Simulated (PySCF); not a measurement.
# Atomic calculation for Te³⁺

System: Te³⁺, configuration 1s2 2s2 2p6 3s2 3p6 3d10 4s2 4p6 4d10 5s2 5p1, multiplicity 2.
Method: unrestricted r2SCAN0, x2c-QZVPPall plus 1 even-tempered diffuse shell per l, spin-free X2C-1e, Gaussian nucleus (PySCF).

The input:
```python
from pyscf import gto, scf, dft, mp, cc
import basis_set_exchange as bse
mol = gto.M(atom="Te 0 0 0", charge=3, spin=1, symmetry="D2h",
            basis=gto.basis.parse(bse.get_basis("x2c-QZVPPall", elements=["Te"], fmt="nwchem", augment_diffuse=1)),
            nucmod="G")
mf = dft.UKS(mol, xc="HYB_MGGA_XC_R2SCAN0").sfx2c1e()
mf.irrep_nelec = {'Ag': (9, 9), 'B1g': (2, 2), 'B2g': (2, 2), 'B3g': (2, 2), 'B1u': (3, 3), 'B2u': (4, 3), 'B3u': (3, 3)}
mf.kernel()
```

The script is an equivalent of what the driver set up; the driver started from orbitals of its own, so the log can be shorter than this script's would be, and it computed the properties (radii, ⟨L²⟩, response) afterwards. It held the occupations shell by shell, which the script's counts by irreducible representation don't always enforce.

The program's output (extracts):
```
damping factor = 0
level_shift factor = 0
DIIS = <class 'pyscf.scf.diis.CDIIS'>
diis_start_cycle = 1
diis_space = 10
diis_damp = 0
SCF conv_tol = 1e-09
SCF conv_tol_grad = None
number electrons alpha = 25  beta = 24
XC functionals = HYB_MGGA_XC_R2SCAN0
    M. Bursch, H. Neugebauer, S. Ehlert, and S. Grimme.,  J. Chem. Phys. 156, 134105 (2022)
cycle= 1 E= -6791.73490955815  delta_E= -0.0109  |g|= 0.0263  |ddm|= 0.355
cycle= 2 E= -6791.73503722117  delta_E= -0.000128  |g|= 0.00487  |ddm|= 0.038
cycle= 3 E= -6791.73504228412  delta_E= -5.06e-06  |g|= 0.00108  |ddm|= 0.00769
cycle= 4 E= -6791.73504269517  delta_E= -4.11e-07  |g|= 0.000762  |ddm|= 0.00171
cycle= 5 E= -6791.7350427532  delta_E= -5.8e-08  |g|= 6.06e-05  |ddm|= 0.000548
cycle= 6 E= -6791.73504275459  delta_E= -1.39e-09  |g|= 4.15e-06  |ddm|= 9.44e-05
cycle= 7 E= -6791.7350427546  delta_E= -1.55e-11  |g|= 3.82e-07  |ddm|= 1.36e-05
converged SCF energy = -6791.7350427546  <S^2> = 0.75393526  2S+1 = 2.0039314
```

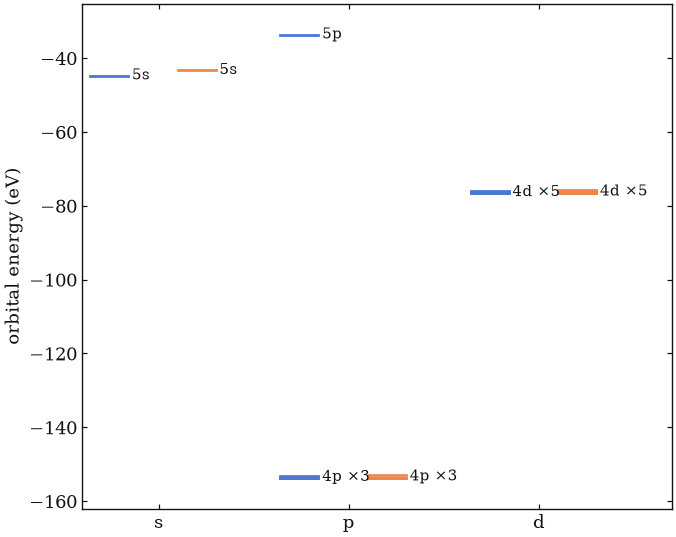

Fig. 1: Orbital energies of the mean field, from the top down to −153.7 eV, by angular momentum, α spin at the left of each column and β at the right; ×n counts the orbitals under one label. The highest filled orbital is 5p α at −33.7 eV, the lowest empty one p α at −30.6 eV.

Summary:

```
      quantity                      value
       outcome                  converged
  total energy         −6791.7350 hartree
          ⟨S²⟩                      0.754
          ⟨L²⟩                       2.01
SCF iterations                          7
      hardware  1 CPU thread, shared host
      CPU time    4.8 s (integrals apart)
```
